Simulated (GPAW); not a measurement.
Property calculation, with input and output: SiPH4Cl (charge +1)

The run: property calculation of SiPH4Cl, charge +1, multiplicity 2. Method and program: PBE/real-space grid, UKS, scalar-relativistic datasets (GPAW 26.7.0).

The geometry comes from this level: GFN2-xTB.

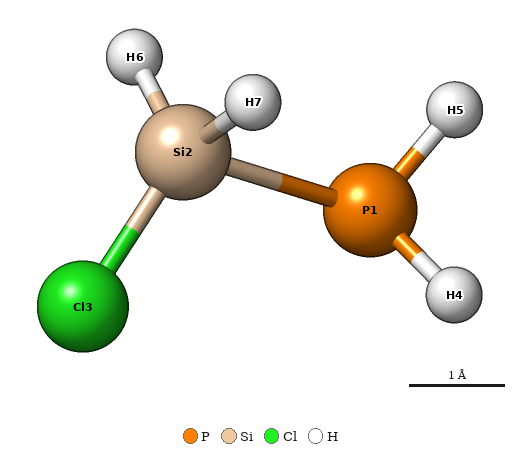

The input geometry (ball-and-stick view, seen at a tilt; atoms are numbered from 1 in the order of the input). Bond lengths as drawn: Cl–Si 1.96 Å, H–P 1.39 Å, H–Si 1.46 Å and P–Si 2.42 Å.

Summary:

- outcome: converged
- energy relative to the program's reference atoms: −18.4178 eV
- largest force: 1.184 eV/Å
- hardware: 1 thread of Arm Neoverse V1, 24 GiB of memory available, shared host
- wall time: 48 s
- peak memory: 1 GiB

Input (calc.py):
```python
from ase.io import read
from gpaw import GPAW

# Set up the molecule
system = read('ClH4PSi.xyz')
system.center(vacuum=4.5)
system.set_initial_magnetic_moments([0.333333, 0.333333, 0.333333, 0.0, 0.0, 0.0, 0.0])

# Calculator
calc = GPAW(mode='fd',
            symmetry='off',
            charge=1,
            maxiter=150,
            h=0.18,
            occupations={'name': 'fermi-dirac', 'width': 0.0, 'fixmagmom': True},
            xc='PBE',
            txt='-')
system.calc = calc

energy = system.get_potential_energy()
print(f'Energy: {energy:.5f} eV')
forces = system.get_forces()
print('Forces (eV/Ang)')
for symbol, f in zip(system.symbols, forces):
    print(f'{symbol:2} {f[0]:9.4f} {f[1]:9.4f} {f[2]:9.4f}')
print('Moments:', system.get_magnetic_moments().round(3))
```

File ClH4PSi.xyz:
```
7

P     -1.298530     0.216930    -0.350690
Si     0.906470    -0.130240     0.590350
Cl     0.948810    -1.918810     1.392180
H     -1.688430    -0.641210    -1.373930
H     -1.405610     1.409140    -1.058760
H      0.913740     1.027050     1.473130
H      1.623550     0.037150    -0.672280
```

Launch command:
```bash
python calc.py > calc.log
```

What the program printed:
```
__  _  _
 | _ |_)|_||  |
 |__||  | ||/\| - 26.7.0

units:  Angstrom and eV
cores:  1
OpenMP: False

Versions:
  Python: 3.12.14
  ASE:    3.29.0
  Numpy:  2.5.5
  Scipy:  1.18.1
  Libxc:  7.0.0

        _gpaw.cpython-312-aarch64-linux-gnu.so

Input parameters:
  mode=FD(),
  charge=1,
  h=0.18,
  maxiter=150,
  occupations=Occupations(name='fermi-dirac', width=0.0, fixmagmom=True),
  symmetry=Symmetry(point_group=False, time_reversal=False),
  xc=XC(name='PBE')

Diagonalizing LCAO Hamiltonian
Converting LCAO to fd mode
         .-----------------------------.
        /|                             |
       / |                             |
      /  |                             |
     /   |                             |
    /    |                             |
   /     |                             |
  /      |                             |
 *       |                             |
 |       |             H               |
 |       |                             |
 |       |           Cli               |
 |       |       PH     H              |
 |       |                             |
 |       |      H                      |
 |       .-----------------------------.
 |      /                             /
 |     /                             /
 |    /                             /
 |   /                             /
 |  /                             /
 | /                             /
 |/                             /
 *-----------------------------*

Atoms  # Å, Bohr magnetons
|   | symbol |        x |        y |        z |    initial magnetic moments |
|---|--------|----------|----------|----------|-----------------------------|
| 0 |      P | 4.889900 | 6.635740 | 5.523240 | ( 0.0000,  0.0000,  0.3333) |
| 1 |     Si | 7.094900 | 6.288570 | 6.464280 | ( 0.0000,  0.0000,  0.3333) |
| 2 |     Cl | 7.137240 | 4.500000 | 7.266110 | ( 0.0000,  0.0000,  0.3333) |
| 3 |      H | 4.500000 | 5.777600 | 4.500000 | ( 0.0000,  0.0000,  0.0000) |
| 4 |      H | 4.782820 | 7.827950 | 4.815170 | ( 0.0000,  0.0000,  0.0000) |
| 5 |      H | 7.102170 | 7.445860 | 7.347060 | ( 0.0000,  0.0000,  0.0000) |
| 6 |      H | 7.811980 | 6.455960 | 5.201650 | ( 0.0000,  0.0000,  0.0000) |

Unit cell  # Å
| periodic |         x |         y |         z |   lengths |    angles |
|----------|-----------|-----------|-----------|-----------|-----------|
|       no | 12.311980 |  0.000000 |  0.000000 | 12.311980 | 90.000000 |
|       no |  0.000000 | 12.327950 |  0.000000 | 12.327950 | 90.000000 |
|       no |  0.000000 |  0.000000 | 11.847060 | 11.847060 | 90.000000 |

Number of symmetries: 1
Symmetry operations  # r_c * U_cc + t_c -> r_c
|   | kind |            matrix            |
|---|------|------------------------------|
| 0 |  E   |  1, 0, 0,  0, 1, 0,  0, 0, 1 |

BZ-sampling:
  Number of BZ points: 1
  Number of IBZ points: 1

  Monkhorst-Pack size: [1, 1, 1]
  Monkhorst-Pack shift: [0, 0, 0]

K-points  # in reciprocal-cell coordinates
|   |                                coordinates |     weight |
|---|--------------------------------------------|------------|
| 0 | (  0.00000000,   0.00000000,   0.00000000) | 1.00000000 |

Uniform wave function grid shape: (np.int64(67), np.int64(67), np.int64(63))
Spin-components: 2 (collinear spins)
Bands:           16
Projectors:      27
Spin-degeneracy: 1
Datatype:        float64

  Storage: CPU
  Wave functions: 72_398_592 bytes (72_398_592 per core)

Parallelization:
  kpt:    1
  domain: 1
  band:   1

Density:
  Valence electrons: 20.0
  Components: 2
  Grid points: [68 68 64]
  Charge: 1.0  # |e|

Potential:
  Grid points: [68 68 64]

species:
  P:
    name:    Phosphorus
    Z:       15.0
    valence: 5
    core:    10
    charge:  0.0  # [|e|]
    file:    P.PBE.gz
    compensation charges:
      type: gauss
      rc: 0.30  # [Å]
      lmax: 2
    cutoffs:
      filter: 1.69  # [Å]
      core: 1.81  # [Å]
    projectors
    | kind |    occ | energy [eV] | rcut [Å] |
    |------|--------|-------------|----------|
    |   3s |  2.000 |     -13.968 |    0.953 |
    |   3p |  3.000 |      -5.506 |    0.953 |
    |    s |        |      13.244 |    0.953 |
    |    p |        |      21.705 |    0.953 |
    |    d |        |       0.000 |    0.953 |

    Using partial waves for P as LCAO basis

  Si:
    name:    Silicon
    Z:       14.0
    valence: 4
    core:    10
    charge:  0.0  # [|e|]
    file:    Si.PBE.gz
    compensation charges:
      type: gauss
      rc: 0.33  # [Å]
      lmax: 2
    cutoffs:
      filter: 1.86  # [Å]
      core: 2.06  # [Å]
    projectors
    | kind |    occ | energy [eV] | rcut [Å] |
    |------|--------|-------------|----------|
    |   3s |  2.000 |     -10.812 |    1.058 |
    |   3p |  2.000 |      -4.081 |    1.058 |
    |    s |        |      16.399 |    1.058 |
    |    p |        |      23.130 |    1.058 |
    |    d |        |       0.000 |    1.058 |

    Using partial waves for Si as LCAO basis

  Cl:
    name:    Chlorine
    Z:       17.0
    valence: 7
    core:    10
    charge:  0.0  # [|e|]
    file:    Cl.PBE.gz
    compensation charges:
      type: gauss
      rc: 0.25  # [Å]
      lmax: 2
    cutoffs:
      filter: 1.40  # [Å]
      core: 1.49  # [Å]
    projectors
    | kind |    occ | energy [eV] | rcut [Å] |
    |------|--------|-------------|----------|
    |   3s |  2.000 |     -20.689 |    0.794 |
    |   3p |  5.000 |      -8.594 |    0.794 |
    |    s |        |       6.523 |    0.794 |
    |    p |        |      18.617 |    0.794 |
    |    d |        |       0.000 |    0.794 |

    Using partial waves for Cl as LCAO basis

  H:
    name:    Hydrogen
    Z:       1.0
    valence: 1
    core:    0
    charge:  0.0  # [|e|]
    file:    H.PBE.gz
    compensation charges:
      type: gauss
      rc: 0.15  # [Å]
      lmax: 2
    cutoffs:
      filter: 0.85  # [Å]
      core: 0.53  # [Å]
    projectors
    | kind |    occ | energy [eV] | rcut [Å] |
    |------|--------|-------------|----------|
    |   1s |  1.000 |      -6.494 |    0.476 |
    |    s |        |      20.717 |    0.476 |
    |    p |        |       0.000 |    0.476 |

    Using partial waves for H as LCAO basis

Reference energy: -29794.167954  # eV

eigensolver:
  PPCG
  Converge bands: occupied
  niter=2

density mixing:
  MSR1-Mixer
  Pratt-step length: 0.05
  Maximum mixing coefficient: 0.75
  Old densities: 10
  SVD Regularization: 0.005
  Good broyden scale: 1.0
  Trust region scale: 1.0
  Backstep threshold: 4.0
  History deletion threshold: 6.0
  Fourier metric: weight=20.0, sigma=0.015

occupation numbers:
  Fixed magnetic moment: 1.000
  # Zero width

FastPoissonSolver using
    Stencil: 6*3+1=19 point O(h^6) finite-difference Laplacian
    FFT axes: []
    FST axes: [np.int64(2), np.int64(0), np.int64(1)]

xc functional:
  name: PBE with 2 nearest neighbor stencil
interpolation: tri-quintic # 5. degree polynomial

Initialization done in: 3.519 s

convergence criteria:
- Maximum [total energy] change in last 3 cyles: 0.0005 eV / valence electron
- Maximum integral of absolute [dens]ity change: 0.0001 electrons / valence electron
- Maximum integral of absolute [eigenst]ate change: 4e-08 eV^2 / valence electron
maximum number of iterations: 150

SCF iterations
|iter     |     time |      energy | eigst |  dens |  magmom |
|---------|----------|-------------|-------|-------|---------|
|iter:   1| 00:00:06 |  -20.548583 | +1.12 |       |  +0.9956|
|iter:   2| 00:00:09 |  -20.422199 | +0.06 | -0.56 |  +0.9958|
|iter:   3| 00:00:12 |  -18.638036 | +0.52 | -0.58 |  +0.9990|
|iter:   4| 00:00:15 |  -18.414201 | +0.10 | -1.07 |  +0.9994|
|iter:   5| 00:00:18 |  -18.409671 | -0.94 | -1.41 |  +0.9998|
|iter:   6| 00:00:21 |  -18.416248c| -1.63 | -1.73 |  +0.9999|
|iter:   7| 00:00:24 |  -18.417539c| -2.48 | -2.16 |  +1.0000|
|iter:   8| 00:00:27 |  -18.417786c| -3.14 | -2.63 |  +1.0000|
|iter:   9| 00:00:30 |  -18.417825c| -3.90 | -3.11 |  +1.0000|
|iter:  10| 00:00:34 |  -18.417833c| -4.44 | -3.50 |  +1.0000|
|iter:  11| 00:00:37 |  -18.417835c| -5.09 | -3.90 |  +1.0000|
|iter:  12| 00:00:40 |  -18.417836c| -5.75 | -4.35c|  +1.0000|
|iter:  13| 00:00:43 |  -18.417836c| -6.37 | -4.76c|  +1.0000|
|iter:  14| 00:00:46 |  -18.417836c| -6.97 | -5.18c|  +1.0000|
|iter:  15| 00:00:48 |  -18.417836c| -7.46c| -5.55c|  +1.0000|

Converged in 15 steps
SCF loop duration: 43.982 s (2.932 s/step)
Energy contributions relative to reference atoms: (reference = -29794.167954)

Energy contributions:
  Kinetic:          26.238791
  Coulomb:         -26.836328
  Zero:              0.100086
  External:          0.000000
  Xc:              -17.920384
  Entropy:           0.000000
  Spinorbit:         0.000000
  ----------------------------
  Free energy:     -18.417836
  Extrapolated:    -18.417836

dipole moment: (5.937360, 6.414549, 5.867249)  # |e|*Ang

Total magnetic moment: (0.000000, 0.000000, 0.999999)

Local magnetic moments
|        x |        y |         z |
|----------|----------|-----------|
| 0.000000 | 0.000000 |  0.346699 |  # P    0
| 0.000000 | 0.000000 |  0.025093 |  # Si   1
| 0.000000 | 0.000000 |  0.004972 |  # Cl   2
| 0.000000 | 0.000000 | -0.001419 |  # H    3
| 0.000000 | 0.000000 | -0.002723 |  # H    4
| 0.000000 | 0.000000 | -0.001517 |  # H    5
| 0.000000 | 0.000000 |  0.019153 |  # H    6

Fermi levels: -12.706, -11.110
Eigenvalues  # (at kpt = [0.000, 0.000, 0.000])
| band index |      eig [eV] | occ [0-1] |      eig [eV] | occ [0-1] |
|------------|---------------|-----------|---------------|-----------|
|          0 |       -26.531 |     1.000 |       -26.520 |     1.000 |
|          1 |       -22.730 |     1.000 |       -22.102 |     1.000 |
|          2 |       -19.003 |     1.000 |       -18.890 |     1.000 |
|          3 |       -16.200 |     1.000 |       -16.027 |     1.000 |
|          4 |       -15.434 |     1.000 |       -15.363 |     1.000 |
|          5 |       -15.228 |     1.000 |       -15.055 |     1.000 |
|          6 |       -14.889 |     1.000 |       -14.796 |     1.000 |
|          7 |       -13.529 |     1.000 |       -13.303 |     1.000 |
|          8 |       -13.155 |     1.000 |       -13.114 |     1.000 |
|          9 |       -12.706 |     1.000 |       -11.110 |     0.000 |
|         10 |        -6.967 |     0.000 |        -6.795 |     0.000 |
|         11 |        -6.921 |     0.000 |        -6.674 |     0.000 |
|         12 |        -5.736 |     0.000 |        -5.573 |     0.000 |
|         13 |        -5.602 |     0.000 |        -5.176 |     0.000 |
|         14 |        -5.086 |     0.000 |        -4.797 |     0.000 |
|         15 |        -4.617 |     0.000 |        -4.468 |     0.000 |

Gap: 0.407 eV
Transition (v -> c):
  (s=1, k=0, n=8, [0.00, 0.00, 0.00]) -> (s=0, k=0, n=9, [0.00, 0.00, 0.00])
No difference between direct/indirect transitions
vacuum-level: 0.000  # V
Energy: -18.41784 eV

Forces  # eV/Ang
|        x |        y |        z |
|----------|----------|----------|
|  0.54066 | -0.21191 |  0.56026 |  # P    0
| -0.77230 |  0.78413 | -0.43528 |  # Si   1
|  0.06500 | -0.94605 |  0.44708 |  # Cl   2
| -0.23060 | -0.64448 | -0.34964 |  # H    3
| -0.03949 |  0.76706 | -0.16382 |  # H    4
|  0.10845 |  0.32011 |  0.43015 |  # H    5
|  0.30537 | -0.02610 | -0.47657 |  # H    6

Force computation time: 0.134  # s
Forces (eV/Ang)
P     0.5407   -0.2119    0.5603
Si   -0.7723    0.7841   -0.4353
Cl    0.0650   -0.9461    0.4471
H    -0.2306   -0.6445   -0.3496
H    -0.0395    0.7671   -0.1638
H     0.1085    0.3201    0.4301
H     0.3054   -0.0261   -0.4766
Moments: [ 0.347  0.025  0.005 -0.001 -0.003 -0.002  0.019]
```
